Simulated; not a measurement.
# Calculations on SiN2H5Br

### Relaxation

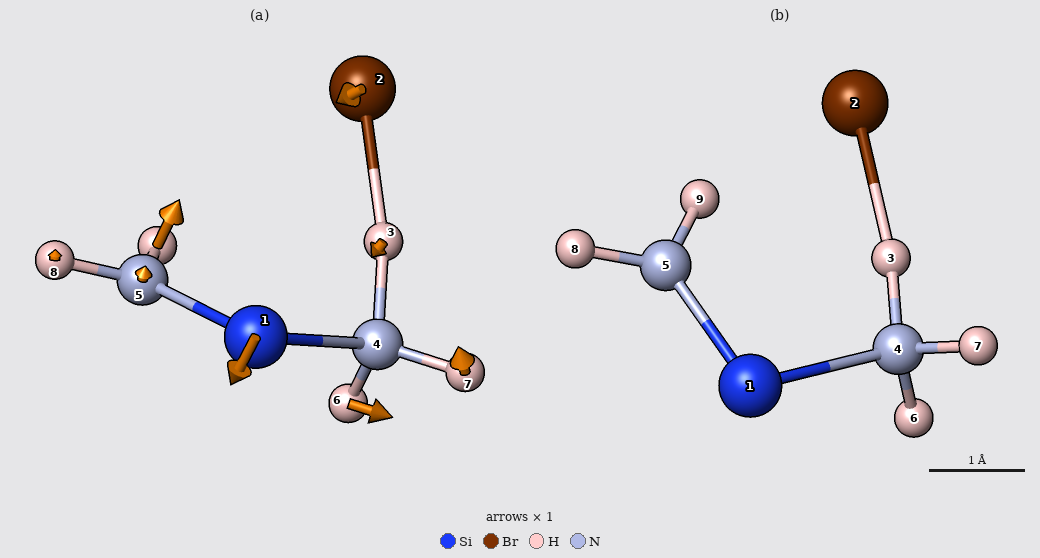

The structure of SiN₂H₅Br (started from a transition state, displaced along its imaginary mode) before (left) and after (right) a relaxation, at one scale. The orange arrows give the displacements, at their true length.

A ball-and-stick model, seen at a tilt.

The calculation used an electronic-structure code, RKS PBE0-D4/def2-TZVP. Set-up: force threshold 0.005 eV/Å; at most 200 steps.

Q: Describe what moved and what it gained.

A: The atom that moves furthest after the best rigid fit is Si1 (0.69 Å). By element the largest moves are Si 0.69 Å, H 0.66 Å, Br 0.42 Å, N 0.19 Å. Among the contacts that change: Br2–H9 2.797 → 2.310 Å, Br2–H3 1.804 → 1.941 Å, H3–N4 1.202 → 1.112 Å, Si1–N5 1.735 → 1.672 Å. Among the angles between lasting bonds that change: Si1–N4–H3 108.5° → 113.1°, Si1–N5–H8 117.9° → 121.6°, N4–Si1–N5 90.7° → 94.4°. Among other motions, groups turn about Si1–N4 by about 50°. Over 22 accepted moves (23 points after the start) the energy falls by 13.7 kJ/mol. The largest force component goes from 1.6 to 0.0033 eV/Å. The line search rejected the trial step at point 20 of the run, counted from 0. The run took 76 s on 4 threads of Arm Neoverse V2, with other jobs on the host.

### Relaxation

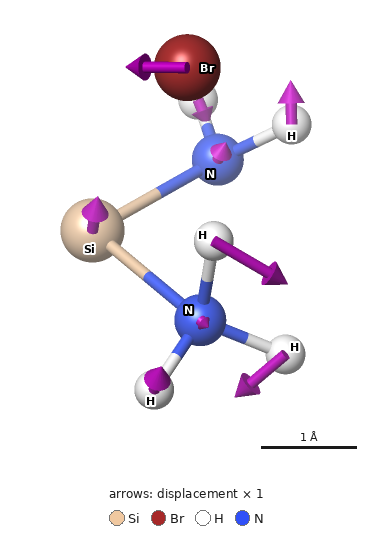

This is a relaxation of SiN$_{2}$H$_{5}$Br (started from a transition state, displaced along its imaginary mode). The starting structure is drawn; purple arrows show the displacements, at their true length. The two geometries are superimposed by the best rigid fit.

A ball-and-stick model, seen from a free direction.

Computed with an electronic-structure code, RKS PBE0-D4/def2-TZVP. (force threshold 0.005 eV/Å; at most 200 steps)

Q: What happened in the run?

A: The largest move after the best rigid fit is that of an H atom, 0.95 Å. Largest moves by element: H 0.95 Å, Br 0.76 Å, Si 0.49 Å, N 0.28 Å. Near-neighbour distances that change, for instance: Br–H 1.972 → 2.924 Å, Br–Si 3.281 → 2.365 Å, N–Si 1.927 → 2.057 Å, H–N 1.086 → 1.017 Å. New bonds form, among them: Br–Si (3.28 → 2.36 Å). Among the angles between lasting bonds that change: Si–N–H 95.9° → 109.3°, Si–N–H 118.7° → 109.7°, Si–N–H 119.1° → 122.7°. Among other motions, groups turn about N–Si by about 40°, N–Si by about 30°. After 19 accepted moves (21 points after the start) the energy has fallen by 20.7 kcal/mol. Largest force component: 0.67 eV/Å at the start, 0.0024 eV/Å at the end. The line search rejected the trial steps at points 8, 14 of the run, counted from 0. The run took 69 s on 4 threads of Arm Neoverse V2, on a shared host.

### Reaction

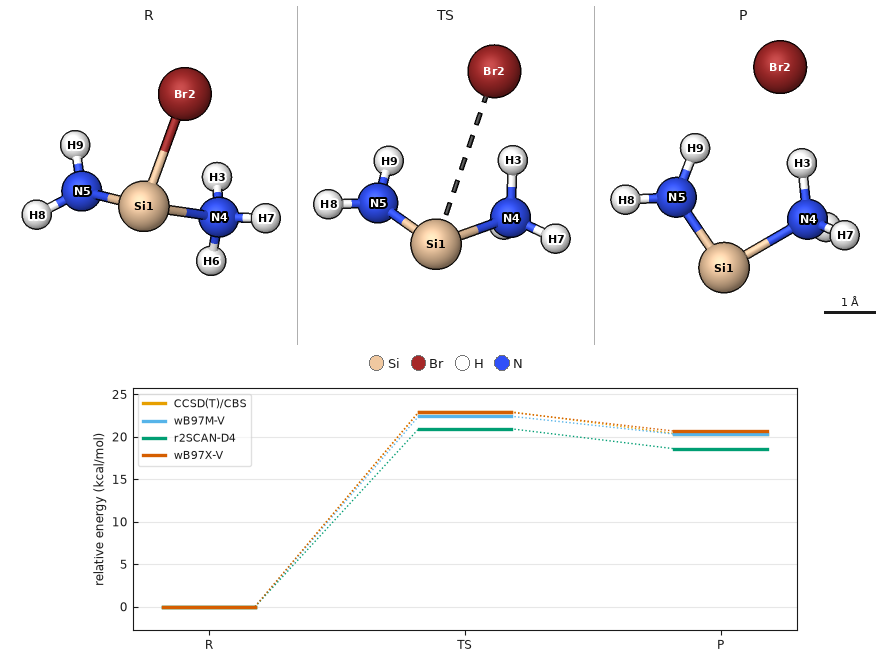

A reaction step of SiN2H5Br, with its energy diagram. The picture is a ball-and-stick view, seen face on. Dashed sticks mark bonds that form or break.

Stationary points at PBE0-D4/def2-TZVP, single-point energies with CCSD(T)/CBS, wB97M-V, r2SCAN-D4, wB97X-V (def2-TZVPP where no basis is named). The energies are electronic, without zero-point or thermal terms, and both ends are the minima reached downhill from the saddle, with any fragments still in contact. CCSD(T)/CBS stands for a frozen-core estimate: MP2 correlation extrapolated from def2-TZVPP and def2-QZVPP, CCSD(T) minus MP2 from the smaller set.

Describe the step and its energetics.

Answer. Counted by bonded pieces, R holds SiH₅BrN₂ and P holds Br + SiH₅N₂. A bond breaks: Si1–Br2 (2.36 → 3.60 → 4.09 Å). The saddle has one imaginary mode, 119i cm⁻¹. With CCSD(T)/CBS the barrier is 23.0 kcal/mol from R and 2.6 kcal/mol from P, and P lies 20.4 kcal/mol above R. By Pauling bond orders of the changing bonds the saddle lies closer to P, the higher end, as Hammond's postulate suggests.

```
      level  barrier from R (kcal/mol)  barrier from P (kcal/mol)  P less R (kcal/mol)
CCSD(T)/CBS                       23.0                        2.6                 20.4
    wB97M-V                       22.4                        2.1                 20.3
  r2SCAN-D4                       21.0                        2.4                 18.6
    wB97X-V                       22.9                        2.2                 20.7
```

Against CCSD(T)/CBS, wB97X-V comes closest on the barrier from R (−0.1 kcal/mol) and r2SCAN-D4 misses most (−2.0 kcal/mol).
